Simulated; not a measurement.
# How many bands does the GW gap of GaS/GaS (GaSe type bilayer) need?

How do accuracy and time trade against each other in G0W0 on GaS/GaS (GaSe type bilayer)?

Program: an electronic-structure code. Level of theory: G0W0 on PBE, plane waves, PAW; PAW set soft_1. Results are calculated unless marked as measured.

### Step 1. Starting point

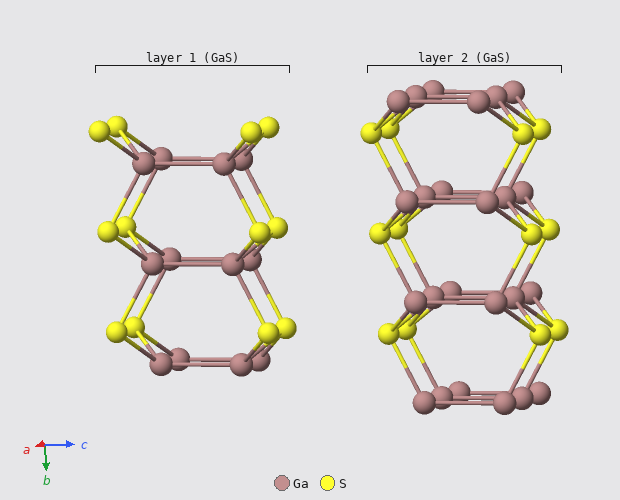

The cell as given, from the side, with the c axis across the page (gallium pink, sulfur yellow). 2×3×1 cells are drawn. Some periodic images of atoms are drawn too.

The cell holds 8 atoms: 4 Ga and 4 S. Its edges and angles: a = 3.591 Å, b = 3.591 Å, c = 49.100 Å, α = 90.0°, β = 90.0°, γ = 120.0°. Regions: layer 1 (GaS), 4 atoms (2 Ga and 2 S); layer 2 (GaS), 4 atoms (2 Ga and 2 S). Vacuum lies along c.

The structure was relaxed with PBE-D3(BJ). The runs that relaxed it are not among those shown. The Coulomb interaction is cut off across the vacuum.

### Step 2. 204 empty bands, screening to 30 eV

G0W0 replaces the xc potential by the self-energy, built once from these orbitals. Only a window of levels is corrected, while the sums run over the empty bands that the input names. This step takes PAW set soft_1 files.

Contents of input.yaml:

```yaml
crystal:
  lattice:
    - [3.5909812061, 0.0, 0.0]
    - [-1.795490603, 3.109880949, 0.0]
    - [0.0, 0.0, 49.1]
  atoms:
    - { symbol: Ga, position: [0.3333333333, 0.6666666667, 0.4404064274] }
    - { symbol: Ga, position: [0.3333333333, 0.6666666667, 0.3905247651] }
    - { symbol: S, position: [0.6666666667, 0.3333333333, 0.4626274404] }
    - { symbol: S, position: [0.6666666667, 0.3333333333, 0.3682742222] }
    - { symbol: Ga, position: [0.0, 0.0, 0.6094752349] }
    - { symbol: Ga, position: [0.0, 0.0, 0.5595935726] }
    - { symbol: S, position: [0.6666666667, 0.3333333333, 0.6317257778] }
    - { symbol: S, position: [0.6666666667, 0.3333333333, 0.5373725596] }
  periodic: [true, true, false]
kpoints:
  mp_grid: { grid: [6, 6, 1] }
hamiltonian:
  xc: pbe
  pseudopotentials: { kind: paw, paw: { folder: soft_1 } }
scf:
  occupations: { method: fixed }
gw:
  n_empty_bands: 204
  ecut_chi: 30
  qp_bands: [v2, c2]
  qp_kpoints: band_edges
  screening: { model: contour_deformation }
```

On the command line:

```bash
$ dft run input.yaml --threads 4 --pin off --max-ram 17510MiB --backend cpu --events-out ev --progress --plain --runs-dir out
```

Numbers of over 12 decimals in the logs are rounded to 6 here.

The log of the run:

```text
Engine: dft, aarch64-unknown-linux-gnu
Pseudopotentials: kind: paw
Pseudopotential: Ga, paw, valence charge 13, recommended cutoff 420 eV (normal), soft_1/Ga.paw
Pseudopotential: S, paw, valence charge 6, recommended cutoff 420 eV (normal), soft_1/S.paw
Functional definition: PBE
  parameter kappa = 0.804
  parameter beta = 0.066725
  exchange = pbe_x(kappa = kappa, mu = beta*pi^2/3)
  correlation = pbe_c(beta = beta)
Crystal: 8 atoms, lattice volume = 548.325 Å³
Basis set: ecut = 420 eV, 10533 PW (Γ)
Bands: 46, of which v1, the nominal top of the filled ones, is band 38 counted from 1 (37 counted from 0)
Symmetry: 12 space group operations
Space group: P-3m1 (ITA 164), of the structure as read, at distance tolerance 8.2e-5 Å
k-points: 7 of 36
Non-local potential: Ga, projectors of the file, l = 0: 2, l = 1: 2, l = 2: 3, l = 3: 1
Non-local potential: S, projectors of the file, l = 0: 2, l = 1: 2, l = 2: 1
PAW form: soft (Blöchl's): semilocal exchange-correlation on the pseudo side does not see the compensation charge
PAW one-centre angular grid: Ga, 590 points (default); XC on 64 Gauss nodes
PAW one-centre angular grid: S, 110 points (default); XC on 64 Gauss nodes
Initial density: superposition of atomic densities (neutral atoms: chi_scale 0, normalization atom)
Initial wavefunctions: pseudopotential atomic-orbital guess
Functional: x = pbe(κ = 0.804, μ = 0.219515), c = pbe(β = 0.066725)
SCF iter   1: F=—  HF=-18746.427304 eV  |F-HF|=—  |Δ(HF+E_count)|=         —  Δρ=2.46e-2  dr2=3.79e0  ethr=3.10e-3  ⟨swp⟩=7.0  Hψ=1479  notcnv=0  defer=39
preconditioner: auto → Resta (q_TF=auto, 1.963 Å⁻¹)  ε∞=2.0  [insulator: Δε(μ)=2.436 eV  Ē_g=13.827 eV  n_scr=30 (ndim 8)  ℏωp=13.8 eV  f_vac=0.661  ε∞_Penn≈2.0  vacuum switching on, ρ_ref=1.4e-2 e/Å³]
SCF iter   2: F=—  HF=-18745.614129 eV  |F-HF|=—  |Δ(HF+E_count)|=   8.13e-1  Δρ=1.30e-2  dr2=7.65e-1  ethr=3.10e-3  ⟨swp⟩=4.6  Hψ=798  notcnv=0  defer=39
SCF iter   3: F=—  HF=-18745.558485 eV  |F-HF|=—  |Δ(HF+E_count)|=   5.56e-2  Δρ=5.75e-3  dr2=1.75e-1  ethr=1.01e-3  ⟨swp⟩=4.3  Hψ=631  notcnv=0  defer=42
SCF iter   4: F=—  HF=-18745.546079 eV  |F-HF|=—  |Δ(HF+E_count)|=   1.24e-2  Δρ=1.52e-3  dr2=8.77e-3  ethr=2.31e-4  ⟨swp⟩=3.7  Hψ=738  notcnv=0  defer=42
SCF iter   5: F=—  HF=-18745.546952 eV  |F-HF|=—  |Δ(HF+E_count)|=   8.73e-4  Δρ=2.82e-4  dr2=2.74e-4  ethr=1.15e-5  ⟨swp⟩=3.1  Hψ=748  notcnv=0  defer=42
SCF iter   6: F=—  HF=-18745.546921 eV  |F-HF|=—  |Δ(HF+E_count)|=   3.17e-5  Δρ=1.18e-4  dr2=7.11e-5  ethr=3.61e-7  ⟨swp⟩=2.7  Hψ=682  notcnv=0  defer=42
SCF iter   7: F=—  HF=-18745.546969 eV  |F-HF|=—  |Δ(HF+E_count)|=   4.86e-5  Δρ=4.23e-5  dr2=1.33e-5  ethr=9.36e-8  ⟨swp⟩=2.7  Hψ=663  notcnv=0  defer=42
SCF iter   8: F=—  HF=-18745.546982 eV  |F-HF|=—  |Δ(HF+E_count)|=   1.28e-5  Δρ=2.65e-5  dr2=3.88e-5  ethr=1.75e-8  ⟨swp⟩=2.9  Hψ=653  notcnv=0  defer=42  recentre
SCF iter   9: F=—  HF=-18745.546978 eV  |F-HF|=—  |Δ(HF+E_count)|=   4.31e-6  Δρ=5.79e-6  dr2=4.92e-7  ethr=1.75e-8  ⟨swp⟩=2.7  Hψ=411  notcnv=0  defer=42
SCF iter  10: F=-18745.546978 eV  HF=-18745.546978 eV  |F-HF|=2.64e-9  |Δ(HF+E_count)|=   1.22e-7  Δρ=1.35e-6  dr2=8.97e-9  ethr=1.32e-10  ⟨swp⟩=21.0  Hψ=1914  notcnv=0
SCF 1 converged in 10 iterations: F = -18745.546978 eV  dr2 = 8.97e-9
  greatest PAW one-centre occupation: 0.995 electrons in one spin orbital (limit 2), on the Ga atom at site 4 (counted from 0), in its partial waves of l = 2
NSCF: frozen V_eff on 7 k-points
G₀W₀ screening: q 1/7
[... further progress lines ...]
SCF converged after 10 iterations
Free energy (F): -18745.546978 eV
Harris-Foulkes:  -18745.546978 eV  (|F-HF|=2.64e-9)
Internal energy: -18745.546978 eV  (E = F + TS)
E sigma→0 (E₀):  -18745.546978 eV
Fermi energy:    -6.051060 eV
--- Per-component energies (eV) ---
  E_band       = -1218.491221
  E_kinetic    = 867.665943
  E_local      = -340609.096867  (includes V_loc(G=0)·N_el)
  E_nonlocal   = -233.471135
  E_hartree    = 170488.056991
  E_xc         = -607.490880
  E_vxc        = -552.668437  (∫ρ·V_xc dr)
  E_paw        = -10400.441959  (= ΣΔE_a)
  E_vpaw       = -1667.039265  (= ΣTr[D̂ρ^β])
  E_aug_tail   = -0.000837  (compensation charges beyond the density's cutoff)
  E_ewald      = 161749.231766
  E_smearing   = -0.000000  (= −TS)
  E_closure    = -0.000000  (closes the sum)
  Σ components = -18745.546978   (vs F -18745.546978, Δ=0.00e0)
--- Band table (eV; the first three rows and the last of 7) ---
  k-point 0: bands = [... 34 lower, -6.9800, -6.9800, -6.6124, -6.1024, -3.7568, -3.5081, -2.6288, -2.5740, ... 4 higher]
  k-point 1: bands = [... 34 lower, -7.3543, -7.3308, -6.4560, -6.0511, -2.7803, -2.6332, -2.3795, -2.3203, ... 4 higher]
  k-point 2: bands = [... 34 lower, -7.9339, -7.9083, -6.8035, -6.5836, -3.5809, -3.4280, -3.0471, -3.0213, ... 4 higher]
  k-point 6: bands = [... 34 lower, -7.9622, -7.6261, -7.6261, -7.6225, -3.5348, -3.5348, -2.3817, -2.3817, ... 4 higher]
  ° read free of the cell's end (the report's vacuum.weakly_bound_levels)
--- G₀W₀: contour deformation, 5 samples at zero and on the imaginary axis and 2 off it, 36 q-points, 204 empty bands' worth ---
  eigenvalues of the whole cell's RPA ε∞ on this k-mesh (on a slab, of 1 + 4πα/V) = 1.2525, 2.8778, 2.8778; static W/v taken at q = 0 is 0.476028
  gw.qp_kpoints: band_edges: 7 of 7 stored k-points solved, in 2 passes; an edge of the gap read off the rows below is read off those points alone
    ik  band        ε_KS         Σx   Σc(E_QP)       V_xc       Z   E_QP_lin       E_QP  E_QP is
     0    37     -6.6124   -16.1984     2.0216   -13.7646  0.7669    -7.0274    -7.0245  root
     0    38     -6.1024   -16.7661     1.9096   -14.6000  0.7716    -6.3598    -6.3589  root
     0    39     -3.7568   -10.0703    -3.1328   -14.3010  0.7960    -2.6418    -2.6590  root
     0    40     -3.5081   -10.3371    -3.1926   -14.7290  0.7916    -2.2866    -2.3089  root
     1    37     -6.4560   -16.4717     2.0371   -14.0886  0.7686    -6.8039    -6.8020  root
     1    38     -6.0511   -16.9968     1.9646   -14.8005  0.7720    -6.2835    -6.2827  root
     1    39     -2.7803   -10.4794    -3.2764   -15.0388  0.7842    -1.4677    -1.4974  root
     1    40     -2.6332   -10.5174    -3.3302   -15.1821  0.7817    -1.2643    -1.2987  root
     2    37     -6.8035   -16.6360     2.0998   -14.2214  0.7662    -7.1200    -7.1183  root
     2    38     -6.5836   -16.7873     2.0239   -14.5042  0.7691    -6.8439    -6.8428  root
     2    39     -3.5809    -7.5905    -3.1801   -11.5053  0.7951    -2.8383    -2.8462  root
     2    40     -3.4280    -7.9009    -3.1875   -11.8820  0.7919    -2.6247    -2.6343  root
     3    37     -7.4867   -16.0484     2.1486   -13.5096  0.7617    -7.8797    -7.8768  root
     3    38     -7.4225   -16.0199     2.1248   -13.5131  0.7627    -7.8073    -7.8046  root
     3    39     -3.8132    -8.2058    -3.0690   -11.9603  0.7937    -3.1212    -3.1277  root
     3    40     -3.6769    -8.5541    -3.0488   -12.3800  0.7910    -2.8909    -2.8997  root
     4    37     -6.5565   -16.7574     2.0813   -14.3749  0.7680    -6.8591    -6.8577  root
     4    38     -6.2774   -17.0935     2.0272   -14.8388  0.7707    -6.5056    -6.5049  root
     4    39     -2.5508    -8.1288    -3.3090   -12.3117  0.7843    -1.6628    -1.6771  root
     4    40     -2.4848    -8.2788    -3.3383   -12.5201  0.7820    -1.5658    -1.5818  root
     5    37     -7.2339   -16.3488     2.1413   -13.8615  0.7643    -7.5821    -7.5800  root
     5    38     -7.1057   -16.5003     2.1237   -14.0594  0.7658    -7.4246    -7.4229  root
     5    39     -3.2051    -8.1899    -3.1110   -11.9968  0.7871    -2.5016    -2.5092  root
     5    40     -3.1361    -8.3395    -3.1001   -12.1587  0.7859    -2.4089    -2.4171  root
     6    37     -7.6261   -15.8814     2.0899   -13.4343  0.7676    -7.9856    -7.9833  root
     6    38     -7.6225   -18.1349     2.8850   -14.9204  0.7435    -7.9545    -7.9521  root
     6    39     -3.5348    -7.3592    -3.0865   -11.0449  0.7908    -2.9303    -2.9355  root
     6    40     -3.5348    -7.3592    -3.0865   -11.0449  0.7908    -2.9303    -2.9355  root
```

Run time: 3.3 min. Hardware: 4 threads of Arm Neoverse N1, shared host; peak memory 1.9 GiB.

Reading the cycles: dr2 is the Hartree energy of the density residual (eV), the measure of convergence; HF is the Harris–Foulkes estimate of the energy, which meets the free energy F at convergence.

This step gave:

```
bands summed                                 : 242
plane waves in the screening matrix          : 229
q-points in the mesh                         : 36
G0W0 gap on the mesh                         : 3.155 eV
k of the valence top                         : 0, 0.1667, 0
k of the conduction bottom                   : 0, -0.5, 0
starting gap on the mesh                     : 2.238 eV
Z at the valence top                         : 0.7720
Z at the conduction bottom                   : 0.7937
least direct G0W0 gap on the computed points : 3.700 eV
```

The gap on the mesh goes from 2.24 eV to 3.15 eV, a correction of +0.92 eV. Between the two edge states, bare exchange in place of the xc potential would open the gap by 5.95 eV, and correlation takes back 5.03 eV.

### Step 3. 507 empty bands, screening to 55 eV

Bands and screening cutoff are moved together, since each hides the error of the other.

input.yaml: that of step 2 with these lines changed.

```diff
@@ -22,5 +22,6 @@
   occupations: { method: fixed }
+  convergence: { dr2_threshold: 1.0e-10 }
 gw:
-  n_empty_bands: 204
-  ecut_chi: 30
+  n_empty_bands: 507
+  ecut_chi: 55.0
   qp_bands: [v2, c2]
```

The log of the run:

```text
[...]
Crystal: 8 atoms, lattice volume = 548.325 Å³
Basis set: ecut = 420 eV, 10533 PW (Γ)
Bands: 46, of which v1, the nominal top of the filled ones, is band 38 counted from 1 (37 counted from 0)
[... 1 set-up line as in the run before ...]
[...]
k-points: 7 of 36
[...]
SCF iter   1: F=—  HF=-18746.427304 eV  |F-HF|=—  |Δ(HF+E_count)|=         —  Δρ=2.46e-2  dr2=3.79e0  ethr=3.10e-3  ⟨swp⟩=7.0  Hψ=1479  notcnv=0  defer=39
[...]
SCF iter  13: F=-18745.546978 eV  HF=-18745.546978 eV  |F-HF|=1.82e-10  |Δ(HF+E_count)|=  1.96e-10  Δρ=5.41e-8  dr2=1.82e-11  ethr=1.00e-12  ⟨swp⟩=3.6  Hψ=967  notcnv=0
SCF 1 converged in 13 iterations: F = -18745.546978 eV  dr2 = 1.82e-11
[...]
NSCF: frozen V_eff on 7 k-points
G₀W₀ screening: q 1/7
[... further progress lines ...]
SCF converged after 13 iterations
Free energy (F): -18745.546978 eV
[...]
Internal energy: -18745.546978 eV  (E = F + TS)
E sigma→0 (E₀):  -18745.546978 eV
Fermi energy:    -6.051063 eV
[...]
--- Band table (eV; the first three rows and the last of 7) ---
  k-point 0: bands = [... 34 lower, -6.9800, -6.9800, -6.6124, -6.1024, -3.7568, -3.5081, -2.6288, -2.5740, ... 4 higher]
  k-point 1: bands = [... 34 lower, -7.3543, -7.3309, -6.4560, -6.0511, -2.7803, -2.6332, -2.3795, -2.3203, ... 4 higher]
  k-point 2: bands = [... 34 lower, -7.9339, -7.9083, -6.8035, -6.5836, -3.5809, -3.4279, -3.0471, -3.0213, ... 4 higher]
  k-point 6: bands = [... 34 lower, -7.9622, -7.6261, -7.6261, -7.6225, -3.5347, -3.5347, -2.3817, -2.3817, ... 4 higher]
  ° read free of the cell's end (the report's vacuum.weakly_bound_levels)
[...]
bands read: the sum over 545 bands ends inside a degenerate multiplet in 1 slot, whose members it reads at an even weight; the widest, k=0: bands 545 to 546 (counted from 1) at 1/2 each
[...]
0    37     -6.6124   -16.1984     1.7943   -13.7646  0.7606    -7.2590    -7.2518  root
     0    38     -6.1024   -16.7661     1.6511   -14.6000  0.7642    -6.6213    -6.6175  root
     0    39     -3.7568   -10.0703    -3.3682   -14.3010  0.7889    -2.8845    -2.8943  root
     0    40     -3.5081   -10.3371    -3.4518   -14.7290  0.7841    -2.5554    -2.5681  root
     1    37     -6.4560   -16.4717     1.7800   -14.0886  0.7621    -7.0651    -7.0591  root
     1    38     -6.0511   -16.9968     1.6846   -14.8005  0.7645    -6.5665    -6.5627  root
     1    39     -2.7803   -10.4794    -3.5696   -15.0387  0.7769    -1.7745    -1.7906  root
     1    40     -2.6332   -10.5174    -3.6346   -15.1821  0.7743    -1.5845    -1.6032  root
[...]
6    37     -7.6261   -15.8814     1.7959   -13.4343  0.7626    -8.2851    -8.2773  root
     6    38     -7.6225   -18.1349     2.6462   -14.9204  0.7369    -8.1984    -8.1909  root
     6    39     -3.5347    -7.3592    -3.2510   -11.0448  0.7883    -3.0974    -3.1001  root
     6    40     -3.5347    -7.3592    -3.2510   -11.0448  0.7883    -3.0974    -3.1001  root
```

The job ended after 12 min (4 threads; peak memory 4.4 GiB; 45 min of CPU time).

Numbers from this step:

```yaml
bands_summed: 545
plane_waves_in_the_screening_matrix: 503
q_points_in_the_mesh: 36
g0w0_gap_on_the_mesh: 3.253 eV
k_of_the_valence_top: 0, 0.1667, 0
k_of_the_conduction_bottom: 0, -0.5, 0
starting_gap_on_the_mesh: 2.238 eV
z_at_the_valence_top: 0.7645
z_at_the_conduction_bottom: 0.7900
least_direct_g0w0_gap_on_the_computed_points: 3.723 eV
```

Against the run with 6×6×1 mesh, 204 empty bands, screening to 30 eV, PAW set soft_1 files, the gap moves by +0.10 eV.

### Step 4. Convergence and cost

Times are wall times on 4 threads of Arm Neoverse N1, shared host, good to a factor of about two.

| mesh | files | frequency | bands summed | cutoff (eV) | start (eV) | G0W0 (eV) | time | host memory (GiB) |
| --- | --- | --- | --- | --- | --- | --- | --- | --- |
| 6×6×1 | PAW set soft_1 | contour deformation | 242 | 30 | 2.238 | 3.155 | 3.3 min | 1.9 |
| 6×6×1 | PAW set soft_1 | contour deformation | 545 | 55 | 2.238 | 3.253 | 12 min | 4.4 |

The parts of the quasiparticle energy at the two band edges (eV; QP = start + Σx + Σc − Vxc):

| run | edge | start | Σx | Σc | Vxc | Z | QP |
| --- | --- | --- | --- | --- | --- | --- | --- |
| 242 bands | valence top | -6.05 | -17.00 | 1.96 | -14.80 | 0.77 | -6.28 |
| 242 bands | conduction bottom | -3.81 | -8.21 | -3.07 | -11.96 | 0.79 | -3.13 |
| 545 bands | valence top | -6.05 | -17.00 | 1.68 | -14.80 | 0.76 | -6.56 |
| 545 bands | conduction bottom | -3.81 | -8.21 | -3.25 | -11.96 | 0.79 | -3.31 |

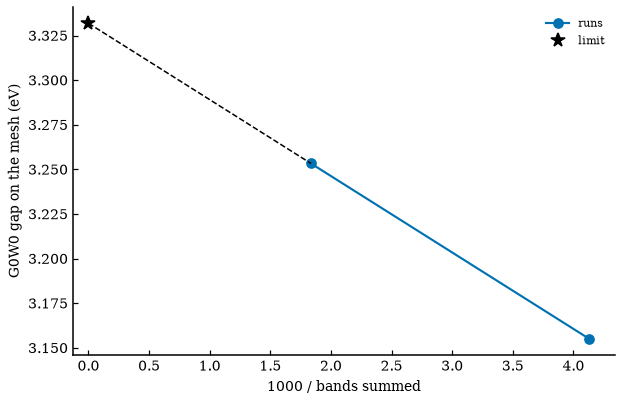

The gap against one over the number of bands; the dashed line carries the two highest rungs to the limit.

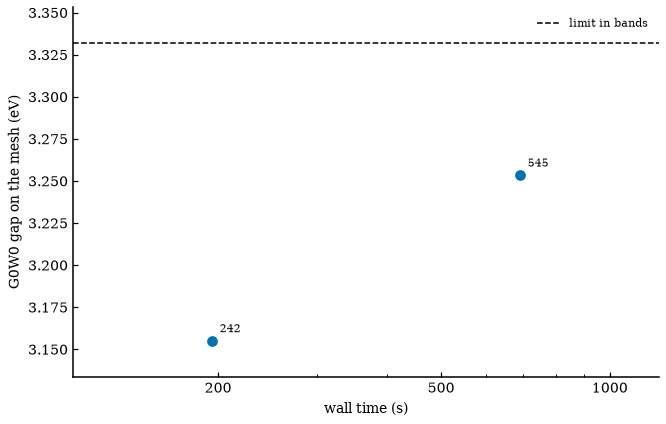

Result against wall time.

### Step 5. Results

```
242 bands, 30 eV                    : 3.155 eV
545 bands, 55 eV                    : 3.253 eV
estimated limit in bands and cutoff : 3.33 eV
mesh and start                      : 6×6×1, PBE
```

What this shows: A line in one over the bands through the two rungs gives 3.33 eV, +0.08 eV from the top rung; with two points alone it is an unchecked estimate. The rungs stand 0.18 eV (242 bands) and 0.08 eV (545 bands) from it. From 242 to 545 bands the gap moves by +0.10 eV while the time grows 3.5-fold. Σc changes by −0.28 eV at the valence top and −0.18 eV at the conduction bottom, so the levels themselves move more than the gap between them. The mesh in the plane is coarse for a sheet; gap and any exciton binding can still move on denser ones. The many-body steps are scalar-relativistic: spin-orbit coupling is not in them.

[Paths, hosts, dates, memory and timing lines, banners, echoed tables and standing remarks are left out of the program output.]

[Logs are printed without paths, hosts, clocks, repeated set-up lines and the standing remarks that a program may print on its own settings, such as how far it seeks lower states.]

[Runs of the session that timed out or met a known fault of the program may be left out.]

[Cells called generated may have been cut or substituted from an entry of the Crystallography Open Database or the Materials Project.]

[Hosts, paths, dates, database ids (printed as entryN), source tags and the programs' standing remarks are cut or masked in the printed files.]
